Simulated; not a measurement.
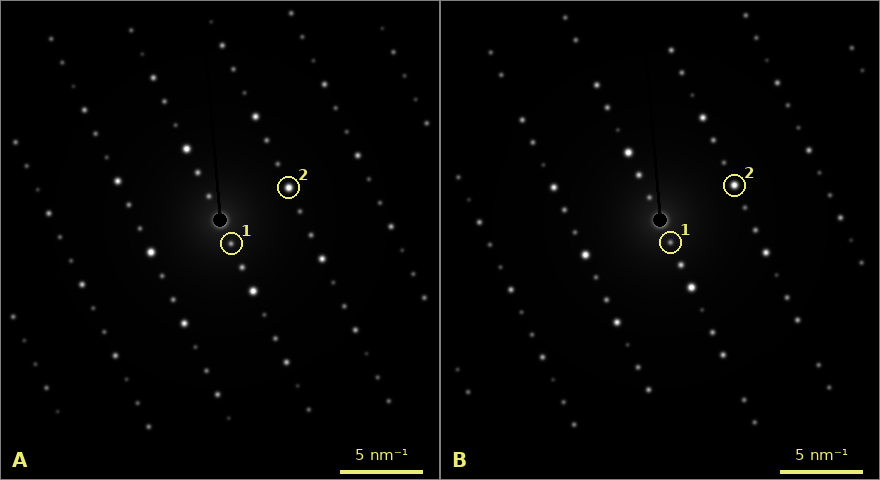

Kinematic electron diffraction patterns (200 kV, B = 0.5 Å², same scale) along [110] of the run's own cell, for the start and the end of one relaxation of HfTi2 with the program, DFT, PAW plane waves, r2scan. k mesh 8×8×8. The start is a generated model structure, and the relaxation ends in the nearest stationary point of its symmetry, not necessarily the ground state. Spot 1 is 0 0 -1 and spot 2 is -1 1 0 in both.

Start structure:

```yaml
crystal:
  lattice:
    - [0.00000, 2.80229, 0.00000]
    - [2.80229, 0.00000, 0.00000]
    - [1.40115, 1.40115, -6.56313]
  atoms:
    - { symbol: Ti, position: [0.32400, 0.32400, 0.35200] }
    - { symbol: Ti, position: [0.67600, 0.67600, 0.64800] }
    - { symbol: Hf, position: [0.00000, 0.00000, 0.00000] }
```

> Which pattern belongs to the start structure, and which to the relaxed one?

B is the start: its cell gives d(1) = 6.563 Å, d(2) = 1.982 Å and an angle of 90.0°. A is the relaxed structure, with d(1) = 6.226 Å (-5.1 %), d(2) = 2.142 Å (+8.1 %) and 90.0°.

> Name reflections whose intensity changes strongly on relaxation.

0 0 5 goes from 11 to 5.9 % of the strongest spot.

> What did the relaxation do to the structure and the energy?

The volume changed by +10.8 % to 19.04 Å³ an atom; with the mean shift removed, the atoms moved by up to 0.05 Å relative to the cell; the space group stayed I4/mmm (No. 139); the free energy fell by 92 meV an atom. Relaxed cell: a = 3.029 Å, b = 3.029 Å, c = 6.584 Å, α = 76.70°, β = 76.70°, γ = 90.00°.

Run time: the run behind this (3 atoms in its input) took 76 s of wall time on 2 threads of Arm Neoverse V2, with a peak memory of 0.57 GiB. The command was `dft run input.yaml --threads 2 --pin off --max-ram 2560MiB --backend cpu --events-out ev --progress --plain --runs-dir out`. The host was shared with other jobs. The program was a development build.
